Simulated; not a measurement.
# States layer by layer in 1T-TaS₂ bilayer

The density of states of 1T-TaS₂ bilayer, projected onto the atoms of each layer (PBEsol-D3(BJ), 48 × 48 k-points in the plane). Symbols along the top name the layers, the dashed line is the Fermi level. The brightest or darkest 1 % of values share one colour.

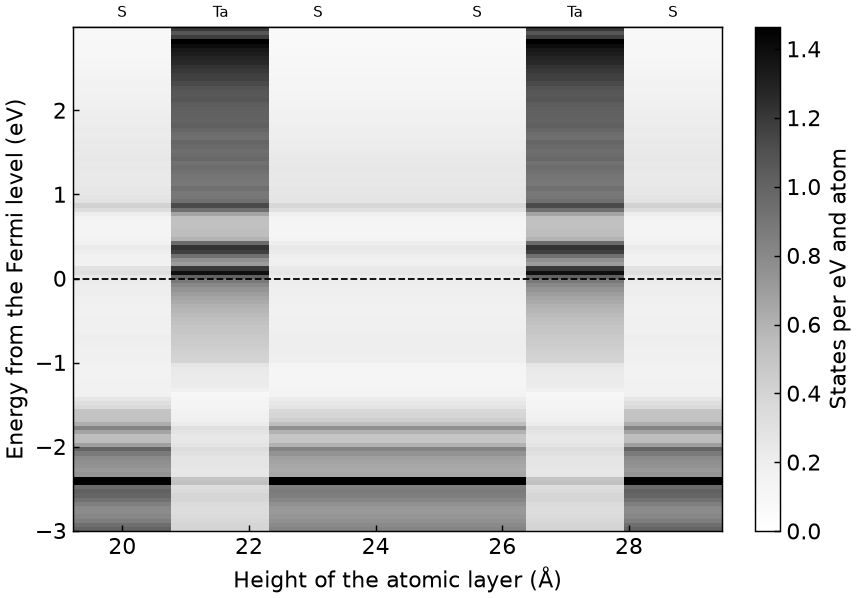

Within 1 eV of the Fermi level the Ta layers at 21.6 and 27.1 Å have the most states, 0.71 per eV and atom, and the S layers at 20.0, 23.1, 25.6 and 28.7 Å the fewest, 0.20. Spin–orbit coupling is left out.

Unless a measurement is named, the values are calculated.

Cost of the run (SCF, bands and DOS, PBEsol-D3(BJ), TaS2, 6 atoms, k-mesh 48×48×1, cutoff 420 eV): 2.1 min of wall time on 4 threads of Arm Neoverse V1, shared host.
